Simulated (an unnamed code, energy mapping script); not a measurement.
# GdS in the rock-salt structure: exchange couplings from total energies, part 2 of 2

Wanted: the magnetic order of GdS in the rock-salt structure, its couplings and an estimate of its ordering temperature, by LDA+U (7.2 eV).

LDA with U = 7.2 eV on Gd f, ortho-atomic projectors; plane waves, U on orthogonalised atomic orbitals unless named otherwise, collinear spin, no spin–orbit coupling.

So far. Step 4 (Order 2: compensated +−, cell A of 4 atoms): The run ends antiferromagnetic, 15.70 meV a magnetic atom below the parallel order of its cell (energies taken at zero occupation width, not the printed F). Step 5 (Parallel start in cell B (4 atoms)): The run ends ferromagnetic. For each magnetic atom its energy differs from the parallel run of the first cell by 7.89 meV, an error that one common reference would have brought in.

### Step 6. Run 4 (compensated +−; cell B, 4 atoms)

This order reverses 8 of the 12 neighbours at 3.91 Å, 0 of the 6 neighbours at 5.53 Å and 16 of the 24 neighbours at 6.77 Å, counted for an average magnetic atom.

Input file input.yaml:

```yaml
crystal:
  lattice:
    - [0.0, -2.76397496, -2.76397496]
    - [0.0, 2.76397496, -2.76397496]
    - [5.52794992, 0.0, 0.0]
  atoms:
    - { symbol: Gd, position: [0.5, 0.5, 0.5], spin: 7.0 }
    - { symbol: Gd, position: [0.0, 0.0, 0.0], spin: -7.0 }
    - { symbol: S, position: [0.5, 0.5, 0.0] }
    - { symbol: S, position: [0.0, 0.0, 0.5] }
magnetization:
  spin_polarized: true
kpoints:
  mp_grid: { grid: [8, 8, 6] }
hamiltonian:
  xc: lda
  hubbard:
    sites:
      - { species: Gd, l: f, u_eff: 7.2 }
      - { site: 0, l: f, u_eff: 7.2, starting_ns: [{ spin: up, occupation_matrix: gd1_major }, { spin: down, occupation_matrix: gd1_minor }] }
      - { site: 1, l: f, u_eff: 7.2, starting_ns: [{ spin: up, occupation_matrix: gd1_minor }, { spin: down, occupation_matrix: gd1_major }] }
    projectors: ortho-atomic
    occupation_matrices:
      gd1_major:
        matrix:
          - [0.999, 0.0, 0.0, 0.0, 0.0, 0.0, 0.0]
          - [0.0, 0.999, 0.0, 0.0, 0.0, 0.0, 0.0]
          - [0.0, 0.0, 0.999, 0.0, 0.0, 0.0, 0.0]
          - [0.0, 0.0, 0.0, 0.999, 0.0, 0.0, 0.0]
          - [0.0, 0.0, 0.0, 0.0, 0.999, 0.0, 0.0]
          - [0.0, 0.0, 0.0, 0.0, 0.0, 0.999, 0.0]
          - [0.0, 0.0, 0.0, 0.0, 0.0, 0.0, 0.999]
      gd1_minor:
        matrix:
          - [0.008, 0.0, 0.0, 0.0, 0.0, 0.0, 0.0]
          - [0.0, 0.005, 0.0, 0.0, 0.0, -0.002, 0.0]
          - [0.0, 0.0, 0.005, 0.0, 0.0, 0.0, 0.002]
          - [0.0, 0.0, 0.0, 0.003, 0.0, 0.0, 0.0]
          - [0.0, 0.0, 0.0, 0.0, 0.002, 0.0, 0.0]
          - [0.0, -0.002, 0.0, 0.0, 0.0, 0.006, 0.0]
          - [0.0, 0.0, 0.002, 0.0, 0.0, 0.0, 0.006]
scf:
  occupations: { method: fermi_dirac, width: 0.05 }
output:
  eigenvalues: true
```

Command:

```console
$ dft run input.yaml --threads 4 --pin off --max-ram 8192MiB --backend cpu --events-out ev --progress --plain --runs-dir out
```

Numbers of over 12 decimals in the logs are rounded to 6 here.

Output:

```text
[...]
Crystal: 4 atoms, lattice volume = 84.462 Å³
Basis set: ecut = 420 eV, 1675 PW (Γ)
Bands: 38, of which v1, the nominal top of the filled ones, is band 24 counted from 1 (23 counted from 0)
Symmetry: 8 space group operations
k-points: 84 of 384
[...]
Starting moments: Σ|m| = 14 μB on 2 of 4 sites
[...]
k-point 1 ↑: bands = [... 20 lower, 10.3341, 10.7973, 10.7973, 11.7434, 13.6966, 14.2403, 14.2403, 14.7747, ... 10 higher]
  k-point 2 ↑: bands = [... 20 lower, 10.3065, 10.5624, 10.5624, 12.0241, 13.2055, 14.9245, 15.1702, 15.1702, ... 10 higher]
  k-point 83 ↓: bands = [... 20 lower, 9.2095, 9.3682, 9.3682, 14.5952, 14.5952, 15.2871, 15.2871, 16.6225, ... 10 higher]
Occupation matrices written to <dir>
[key lines of the parts left out:]
SCF converged after 12 iterations
Magnetization: -0.0000 μB (24.0000 up, 24.0000 down)
Free energy (F): -20000.927887 eV
Fermi energy:    14.051754 eV
```

The job ended after 12 s (4 threads of Arm Neoverse V1, shared host; peak memory 0.75 GiB).

The run ends antiferromagnetic, 0.55 meV a magnetic atom above the parallel order of its cell (energies taken at zero occupation width, not the printed F).

### Step 7. Run 5 (parallel; cell C, 6 atoms)

A new cell needs its own zero of energy.

Changes to input.yaml since step 6:

```diff
@@ -3,9 +3,11 @@
     - [0.0, -2.76397496, -2.76397496]
-    - [0.0, 2.76397496, -2.76397496]
-    - [5.52794992, 0.0, 0.0]
+    - [-5.52794992, 0.0, 0.0]
+    - [2.76397496, 5.52794992, -2.76397496]
   atoms:
-    - { symbol: Gd, position: [0.5, 0.5, 0.5], spin: 7.0 }
-    - { symbol: Gd, position: [0.0, 0.0, 0.0], spin: -7.0 }
-    - { symbol: S, position: [0.5, 0.5, 0.0] }
-    - { symbol: S, position: [0.0, 0.0, 0.5] }
+    - { symbol: Gd, position: [0.666666667, 0.666666667, 0.333333333], spin: 7.0 }
+    - { symbol: Gd, position: [0.333333333, 0.333333333, 0.666666667], spin: 7.0 }
+    - { symbol: Gd, position: [0.0, 0.0, 0.0], spin: 7.0 }
+    - { symbol: S, position: [0.666666667, 0.166666667, 0.333333333] }
+    - { symbol: S, position: [0.333333333, 0.833333333, 0.666666667] }
+    - { symbol: S, position: [0.0, 0.5, 0.0] }
 magnetization:
@@ -13,3 +15,3 @@
 kpoints:
-  mp_grid: { grid: [8, 8, 6] }
+  mp_grid: { grid: [9, 9, 9] }
 hamiltonian:
@@ -20,3 +22,4 @@
       - { site: 0, l: f, u_eff: 7.2, starting_ns: [{ spin: up, occupation_matrix: gd1_major }, { spin: down, occupation_matrix: gd1_minor }] }
-      - { site: 1, l: f, u_eff: 7.2, starting_ns: [{ spin: up, occupation_matrix: gd1_minor }, { spin: down, occupation_matrix: gd1_major }] }
+      - { site: 1, l: f, u_eff: 7.2, starting_ns: [{ spin: up, occupation_matrix: gd1_major }, { spin: down, occupation_matrix: gd1_minor }] }
+      - { site: 2, l: f, u_eff: 7.2, starting_ns: [{ spin: up, occupation_matrix: gd1_major }, { spin: down, occupation_matrix: gd1_minor }] }
     projectors: ortho-atomic
```

Output:

```text
[...]
Crystal: 6 atoms, lattice volume = 126.693 Å³
Basis set: ecut = 420 eV, 2501 PW (Γ)
Bands: 56, of which v1, the nominal top of the filled ones, is band 36 counted from 1 (35 counted from 0)
Symmetry: 12 space group operations
k-points: 205 of 729
[...]
Starting moments: Σ|m| = 21 μB on 3 of 6 sites
[...]
k-point 0 ↑: bands = [... 32 lower, 4.7201, 4.7203, 4.7256, 4.7256, 8.1138, 8.1138, 9.0742, 9.0742, ... 16 higher]
  k-point 1 ↑: bands = [... 32 lower, 4.7166, 4.7183, 4.7199, 4.7357, 7.8020, 8.5944, 9.0036, 9.0061, ... 16 higher]
  k-point 2 ↑: bands = [... 32 lower, 4.7083, 4.7131, 4.7187, 4.7219, 7.7111, 8.9341, 8.9691, 9.1777, ... 16 higher]
  k-point 204 ↓: bands = [... 32 lower, 16.7850, 16.7949, 16.8273, 16.8278, 16.8390, 16.8406, 16.8501, 16.9250, ... 16 higher]
Occupation matrices written to <dir>
[key lines of the parts left out:]
SCF converged after 13 iterations
Magnetization: 21.5277 μB (46.7639 up, 25.2361 down)
Free energy (F): -30001.407144 eV
Fermi energy:    14.096540 eV
```

Wall time 73 s (4 threads); peak memory 2.3 GiB; 4.6 min of CPU time.

The run ends ferromagnetic. For each magnetic atom its energy differs from the parallel run of the first cell by 1.81 meV, an error that one common reference would have brought in.

### Step 8. Order 6: uncompensated ++−, cell C of 6 atoms

This order reverses 6.67 of the 12 neighbours at 3.91 Å, 2.67 of the 6 neighbours at 5.53 Å and 8 of the 24 neighbours at 6.77 Å, counted for an average magnetic atom.

Changes to input.yaml since step 7:

```diff
@@ -8,3 +8,3 @@
     - { symbol: Gd, position: [0.333333333, 0.333333333, 0.666666667], spin: 7.0 }
-    - { symbol: Gd, position: [0.0, 0.0, 0.0], spin: 7.0 }
+    - { symbol: Gd, position: [0.0, 0.0, 0.0], spin: -7.0 }
     - { symbol: S, position: [0.666666667, 0.166666667, 0.333333333] }
@@ -23,3 +23,3 @@
       - { site: 1, l: f, u_eff: 7.2, starting_ns: [{ spin: up, occupation_matrix: gd1_major }, { spin: down, occupation_matrix: gd1_minor }] }
-      - { site: 2, l: f, u_eff: 7.2, starting_ns: [{ spin: up, occupation_matrix: gd1_major }, { spin: down, occupation_matrix: gd1_minor }] }
+      - { site: 2, l: f, u_eff: 7.2, starting_ns: [{ spin: up, occupation_matrix: gd1_minor }, { spin: down, occupation_matrix: gd1_major }] }
     projectors: ortho-atomic
```

Output:

```text
[...]
Crystal: 6 atoms, lattice volume = 126.693 Å³
Basis set: ecut = 420 eV, 2501 PW (Γ)
Bands: 56, of which v1, the nominal top of the filled ones, is band 36 counted from 1 (35 counted from 0)
Symmetry: 4 space group operations
k-points: 205 of 729
[...]
Starting moments: Σ|m| = 21 μB on 3 of 6 sites
[...]
k-point 1 ↑: bands = [... 32 lower, 9.0845, 9.2841, 9.5130, 10.7020, 10.8012, 10.9058, 13.4438, 13.7816, ... 16 higher]
  k-point 2 ↑: bands = [... 32 lower, 9.2162, 9.4233, 9.8322, 10.0944, 10.4019, 10.7157, 12.7273, 13.8832, ... 16 higher]
  k-point 204 ↓: bands = [... 32 lower, 14.9138, 15.5643, 15.8515, 16.2607, 16.4740, 16.6764, 16.7170, 16.7856, ... 16 higher]
Occupation matrices written to <dir>
[key lines of the parts left out:]
SCF converged after 12 iterations
Magnetization: 7.2076 μB (39.6038 up, 32.3962 down)
Free energy (F): -30001.435746 eV
Fermi energy:    14.079144 eV
```

The job ended after 66 s (4 threads; peak memory 2.4 GiB; 4.2 min of CPU time).

The run ends ferrimagnetic, 8.65 meV a magnetic atom below the parallel order of its cell (energies taken at zero occupation width, not the printed F).

### Step 9. Order 7: parallel, cell D of 6 atoms

A new cell needs its own zero of energy.

This run holds the same structure in another cell (b 5.528 → 3.909 Å, c 6.770 → 9.575 Å, α 114.1 → 90.0°, β 106.8 → 90.0°, γ 90.0 → 120.0°).

Input file input.yaml:

```yaml
crystal:
  lattice:
    - [0.0, 2.76397496, 2.76397496]
    - [-2.76397496, 0.0, -2.76397496]
    - [-5.52794992, -5.52794992, 5.52794992]
  atoms:
    - { symbol: Gd, position: [0.0, 0.0, 0.0], spin: 7.0 }
    - { symbol: Gd, position: [0.333333333, 0.666666667, 0.666666667], spin: 7.0 }
    - { symbol: Gd, position: [0.666666667, 0.333333333, 0.333333333], spin: 7.0 }
    - { symbol: S, position: [0.666666667, 0.333333333, 0.833333333] }
    - { symbol: S, position: [0.0, 0.0, 0.5] }
    - { symbol: S, position: [0.333333333, 0.666666667, 0.166666667] }
magnetization:
  spin_polarized: true
kpoints:
  mp_grid: { grid: [9, 9, 4] }
hamiltonian:
  xc: lda
  hubbard:
    sites:
      - { species: Gd, l: f, u_eff: 7.2 }
      - { site: 0, l: f, u_eff: 7.2, starting_ns: [{ spin: up, occupation_matrix: gd1_major }, { spin: down, occupation_matrix: gd1_minor }] }
      - { site: 1, l: f, u_eff: 7.2, starting_ns: [{ spin: up, occupation_matrix: gd1_major }, { spin: down, occupation_matrix: gd1_minor }] }
      - { site: 2, l: f, u_eff: 7.2, starting_ns: [{ spin: up, occupation_matrix: gd1_major }, { spin: down, occupation_matrix: gd1_minor }] }
    projectors: ortho-atomic
    occupation_matrices:
      gd1_major:
        matrix:
          - [0.999, 0.0, 0.0, 0.0, 0.0, 0.0, 0.0]
          - [0.0, 0.999, 0.0, 0.0, 0.0, 0.0, 0.0]
          - [0.0, 0.0, 0.999, 0.0, 0.0, 0.0, 0.0]
          - [0.0, 0.0, 0.0, 0.999, 0.0, 0.0, 0.0]
          - [0.0, 0.0, 0.0, 0.0, 0.999, 0.0, 0.0]
          - [0.0, 0.0, 0.0, 0.0, 0.0, 0.999, 0.0]
          - [0.0, 0.0, 0.0, 0.0, 0.0, 0.0, 0.999]
      gd1_minor:
        matrix:
          - [0.008, 0.0, 0.0, 0.0, 0.0, 0.0, 0.0]
          - [0.0, 0.005, 0.0, 0.0, 0.0, -0.002, 0.0]
          - [0.0, 0.0, 0.005, 0.0, 0.0, 0.0, 0.002]
          - [0.0, 0.0, 0.0, 0.003, 0.0, 0.0, 0.0]
          - [0.0, 0.0, 0.0, 0.0, 0.002, 0.0, 0.0]
          - [0.0, -0.002, 0.0, 0.0, 0.0, 0.006, 0.0]
          - [0.0, 0.0, 0.002, 0.0, 0.0, 0.0, 0.006]
scf:
  occupations: { method: fermi_dirac, width: 0.05 }
output:
  eigenvalues: true
```

Output:

```text
[...]
Crystal: 6 atoms, lattice volume = 126.693 Å³
Basis set: ecut = 420 eV, 2515 PW (Γ)
Bands: 56, of which v1, the nominal top of the filled ones, is band 36 counted from 1 (35 counted from 0)
Symmetry: 12 space group operations
k-points: 95 of 324
[...]
Starting moments: Σ|m| = 21 μB on 3 of 6 sites
[...]
k-point 0 ↑: bands = [... 32 lower, 4.7210, 4.7212, 4.7236, 4.7236, 7.8256, 7.8256, 9.1553, 9.1553, ... 16 higher]
  k-point 1 ↑: bands = [... 32 lower, 4.7214, 4.7228, 4.7241, 4.7465, 7.2144, 8.6828, 8.8573, 8.8573, ... 16 higher]
  k-point 2 ↑: bands = [... 32 lower, 4.7220, 4.7220, 4.7244, 4.7899, 6.9835, 8.7549, 8.7549, 9.6686, ... 16 higher]
  k-point 94 ↓: bands = [... 32 lower, 16.7325, 16.8034, 16.8248, 16.8362, 16.8399, 16.8516, 16.8537, 16.8966, ... 16 higher]
Occupation matrices written to <dir>
[key lines of the parts left out:]
SCF converged after 13 iterations
Magnetization: 21.4670 μB (46.7335 up, 25.2665 down)
Free energy (F): -30001.409366 eV
Fermi energy:    14.090736 eV
```

Wall time 30 s (4 threads); peak memory 1.3 GiB.

The run ends ferromagnetic. For each magnetic atom its energy differs from the parallel run of the first cell by 1.46 meV, an error that one common reference would have brought in.

### Step 10. Run 8 (uncompensated ++−; cell D, 6 atoms)

This order reverses 4 of the 12 neighbours at 3.91 Å, 4 of the 6 neighbours at 5.53 Å and 12 of the 24 neighbours at 6.77 Å, counted for an average magnetic atom.

Changes to input.yaml since step 9:

```diff
@@ -8,3 +8,3 @@
     - { symbol: Gd, position: [0.333333333, 0.666666667, 0.666666667], spin: 7.0 }
-    - { symbol: Gd, position: [0.666666667, 0.333333333, 0.333333333], spin: 7.0 }
+    - { symbol: Gd, position: [0.666666667, 0.333333333, 0.333333333], spin: -7.0 }
     - { symbol: S, position: [0.666666667, 0.333333333, 0.833333333] }
@@ -23,3 +23,3 @@
       - { site: 1, l: f, u_eff: 7.2, starting_ns: [{ spin: up, occupation_matrix: gd1_major }, { spin: down, occupation_matrix: gd1_minor }] }
-      - { site: 2, l: f, u_eff: 7.2, starting_ns: [{ spin: up, occupation_matrix: gd1_major }, { spin: down, occupation_matrix: gd1_minor }] }
+      - { site: 2, l: f, u_eff: 7.2, starting_ns: [{ spin: up, occupation_matrix: gd1_minor }, { spin: down, occupation_matrix: gd1_major }] }
     projectors: ortho-atomic
```

Output:

```text
[...]
Crystal: 6 atoms, lattice volume = 126.693 Å³
Basis set: ecut = 420 eV, 2515 PW (Γ)
Bands: 56, of which v1, the nominal top of the filled ones, is band 36 counted from 1 (35 counted from 0)
Symmetry: 4 space group operations
k-points: 95 of 324
[...]
Starting moments: Σ|m| = 21 μB on 3 of 6 sites
[...]
k-point 1 ↑: bands = [... 32 lower, 8.9004, 9.6344, 9.6344, 10.5460, 10.7292, 10.7292, 13.8126, 13.8714, ... 16 higher]
  k-point 2 ↑: bands = [... 32 lower, 9.5391, 9.7436, 10.0931, 10.0931, 10.2809, 10.2809, 13.8741, 14.1037, ... 16 higher]
  k-point 94 ↓: bands = [... 32 lower, 14.0461, 15.4791, 16.2228, 16.5088, 16.5676, 16.6954, 16.7212, 16.7851, ... 16 higher]
Occupation matrices written to <dir>
[key lines of the parts left out:]
SCF converged after 12 iterations
Magnetization: 7.1413 μB (39.5706 up, 32.4294 down)
Free energy (F): -30001.438260 eV
Fermi energy:    14.067354 eV
```

Wall time 31 s (4 threads); peak memory 1.4 GiB; 2 min of CPU time.

The run ends ferrimagnetic, 9.71 meV a magnetic atom below the parallel order of its cell (energies taken at zero occupation width, not the printed F).

### Step 11. The fit

Each energy difference is a sum of couplings weighted by the pairs that the order reverses. A few near shells are fitted to the differences by least squares. Energies are those extrapolated to zero occupation width, not the free energies F.

The orders that converged (zero: parallel moments in the same cell):

| order | atoms | energy (meV a magnetic atom) | moments (μB) | moments kept as typed | opposed neighbours at 3.91, 5.53, 6.77 Å |
| --- | --- | --- | --- | --- | --- |
| parallel in cell A | 4 | 0.00 | 7.03 | yes | 0, 0, 0 |
| compensated +− in cell A | 4 | -15.70 | 7.06 | yes | 6, 6, 12 |
| parallel in cell B | 4 | 0.00 | 7.04 | yes | 0, 0, 0 |
| compensated +− in cell B | 4 | 0.55 | 7.03 | yes | 8, 0, 16 |
| parallel in cell C | 6 | 0.00 | 7.03 | yes | 0, 0, 0 |
| uncompensated ++− in cell C | 6 | -8.65 | 7.04 | yes | 6.67, 2.67, 8 |
| parallel in cell D | 6 | 0.00 | 7.02 | yes | 0, 0, 0 |
| uncompensated ++− in cell D | 6 | -9.71 | 7.04 to 7.05 | yes | 4, 4, 12 |

Fitted to E = −Σ J e·e over ordered pairs of unit vectors (J > 0 favours parallel moments):

| pair | distance (Å) | neighbours | J (meV) |
| --- | --- | --- | --- |
| Gd–Gd | 3.91 | 12 | -0.270 |
| Gd–Gd | 5.53 | 6 | -1.36 |
| Gd–Gd | 6.77 | 24 | 0.149 |

Adding the shell at 7.82 Å gives -0.23, -1.3, 0.13 and -0.039 meV and a mean-field temperature of 58.7 K, an exact solve that tests nothing.

Limits of this fit: the parallel runs differ by 7.9 meV between cells, so mesh or basis is not converged.

In mean field these couplings order at 63.0 K, at q = (0.50, 0.50, 0.50) in fractions of the conventional cell's reciprocal vectors, and give a Curie–Weiss temperature of -60.4 K.

### Step 12. Finite temperature

Mean field ignores fluctuations and overstates the ordering temperature, so the model is also sampled. The heat capacity peaks where order sets in.

Classical unit spins with these couplings on 8×8×4 copies of a cell that holds the lowest order (512 spins), heat-bath sweeps, cooled from random directions, 1009 sweeps to settle and 3027 measured at each temperature, averaged over 4 runs.

| T (K) | order along the lowest pattern | net moment | heat capacity (k_B a spin) |
| --- | --- | --- | --- |
| 7.56 | 0.38 | 0.01 | 1.00 |
| 12.9 | 0.41 | 0.01 | 1.05 |
| 21.0 | 0.38 | 0.01 | 1.16 |
| 26.4 | 0.40 | 0.02 | 1.28 |
| 31.7 | 0.33 | 0.02 | 1.40 |
| 39.8 | 0.28 | 0.02 | 1.89 |
| 42.5 | 0.24 | 0.02 | 1.90 |
| 45.2 | 0.21 | 0.02 | 1.79 |
| 50.5 | 0.16 | 0.02 | 1.11 |
| 55.9 | 0.12 | 0.03 | 0.64 |
| 64.0 | 0.09 | 0.03 | 0.37 |
| 69.3 | 0.08 | 0.03 | 0.29 |

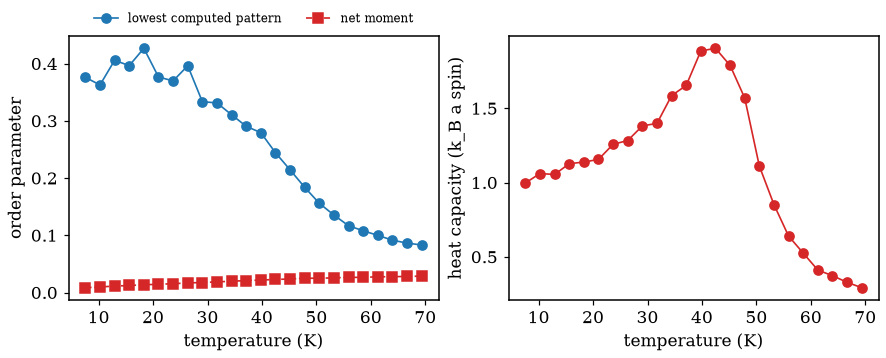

Order parameter and heat capacity against temperature.

The smoothed heat capacity peaks at 41.8 K. The order column follows one pattern alone; equivalent domains or another pattern share the rest.

### Step 13. Outcome

```yaml
lowest_order_tried: compensated +− in cell A
largest_fitted_value_gd_gd_at_5p53_a: -1.36 meV
ordering_temperature_mean_field: 63.0 K
heat_capacity_peak_monte_carlo: 41.8 K
```

What this shows: Of the orders tried, GdS in the rock-salt structure prefers the order “compensated +− in cell A” under LDA+U (7.2 eV), with 6 of 12 neighbours at 3.91 Å, 6 of 6 neighbours at 5.53 Å and 12 of 24 neighbours at 6.77 Å opposed, and the heat capacity of the fitted model peaks near 42 K (Monte Carlo, classical spins). The largest fitted coupling is the Gd–Gd pair at 5.53 Å, antiferromagnetic at -1.4 meV, across a ligand at about 180°. The orders also reverse pairs at 7.82 Å, which are not fitted, so the fitted values hold their part too. With 4 differences for 3 couplings the fit misses by 0.26 meV at most, a small part of the spread. In the fitted orders moments change by up to 0.39 % against the parallel run of the same cell, so their size stays put. Every order is gapless on its mesh at this level. In a metal exchange reaches farther, and a short model of fixed moments is less apt; where the compound is in fact an insulator, these couplings come from a wrongly metallic state. The fit is in doubt: the parallel runs differ by 7.9 meV between cells, so mesh or basis is not converged. The couplings are then rough, the small ones most of all. Monte Carlo puts the peak at 0.66 of the mean-field temperature, since mean field leaves out fluctuations. In tests on simple cubic and body-centred models such peaks lay 5 to 6 % under the bulk value. On cooling, the order along the one computed pattern stays at or under 0.43: the model settles in an equivalent domain, a degenerate mixture or another order. The cell was built from a prototype and relaxed; a distortion that needs a larger cell, or another structure that the compound may prefer, is not captured.

[Logs and program files are shortened in this print: banners, set-up blocks, solver, clock and traceback lines can be left out without a mark of their own.]

[Logs are printed without paths, hosts, clocks, repeated set-up lines and the standing remarks that a program may print on its own settings, such as how far it seeks lower states.]

[Hosts, paths, dates, database ids (printed as entryN), source tags and the programs' standing remarks are cut or masked in the printed files.]

[Where a cell is said to come from a database of computed structures, the database is the Materials Project.]
